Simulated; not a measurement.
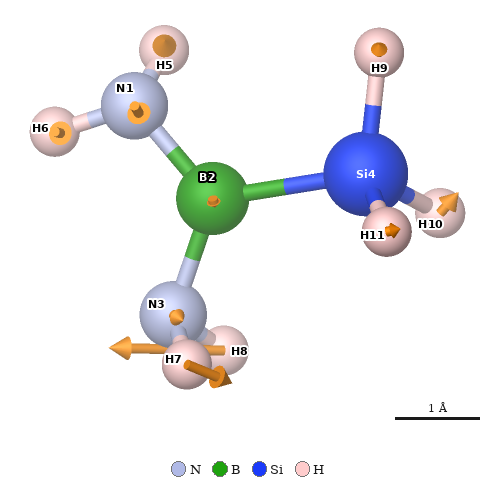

This is a relaxation of BSiN2H7. The starting structure is drawn; orange arrows show the displacements, at their true length. The two geometries are superimposed by the best rigid fit.

Style: ball-and-stick. Shown at a tilt.

The run was meant to prepare an end point of a later path (hydrogen shift) calculation, from a guessed geometry; whether the relaxed structure still is that end point isn't judged here.

These are results of UKS PBE0/def2-SVP, not measurements.

The input:
```yaml
crystal:
  periodic: [false, false, false]
  atoms:
    - { symbol: "N", position_ang: [-0.8381, 1.513, 0.3059] }
    - { symbol: B, position_ang: [-0.0769, 0.2682, 0.3098] }
    - { symbol: "N", position_ang: [0.3543, -0.326, 1.6192] }
    - { symbol: Si, position_ang: [0.4658, -0.5856, -1.3699] }
    - { symbol: H, position_ang: [-1.8189, 1.3167, -0.1279] }
    - { symbol: H, position_ang: [-1.0491, 1.8623, 1.2837] }
    - { symbol: H, position_ang: [1.4554, -0.3957, 1.5995] }
    - { symbol: H, position_ang: [0.0507, -1.2843, 1.6726] }
    - { symbol: H, position_ang: [-0.1578, 0.1939, -2.4457] }
    - { symbol: H, position_ang: [-0.1651, -1.9547, -1.3584] }
    - { symbol: H, position_ang: [1.8451, -0.6649, -1.4683] }
magnetization:
  spin_polarized: true
basis:
  gaussian: { orbitals: def2-SVP }
hamiltonian:
  xc: pbe0
relax:
  f_tol: 0.02
  max_steps: 50
```

Command:
```bash
dft run input.yaml --threads 2 --pin off --max-ram 3072MiB --backend cpu --events-out ev --progress --plain --runs-dir out
```

### Which element moves most?

Hydrogen: up to 1.47 Å, against 0.47 Å for nitrogen.

### What happened in the run?

Over 11 accepted moves (12 points after the start) the energy falls by 170.7 kJ/mol. The largest force component goes from 2.9 to 0.011 eV/Å. The line search rejected the trial step at point 10 of the run, counted from 0. The largest move after the best rigid fit is that of H8, 1.47 Å. By element the largest moves are H 1.47 Å, N 0.47 Å, B 0.14 Å, Si 0.10 Å. Some distances before and after: Si4–H11 1.385 → 1.502 Å, N3–H7 1.103 → 1.009 Å, B2–N3 1.501 → 1.414 Å, N1–H5 1.090 → 1.009 Å. Among the angles between lasting bonds that change: B2–N3–H7 107.2° → 123.1°, B2–N1–H5 108.5° → 122.8°, B2–N3–H8 109.7° → 123.7°. Cost: 35 s on 2 threads of Arm Neoverse V2 (shared host), peak memory 0.25 GiB.
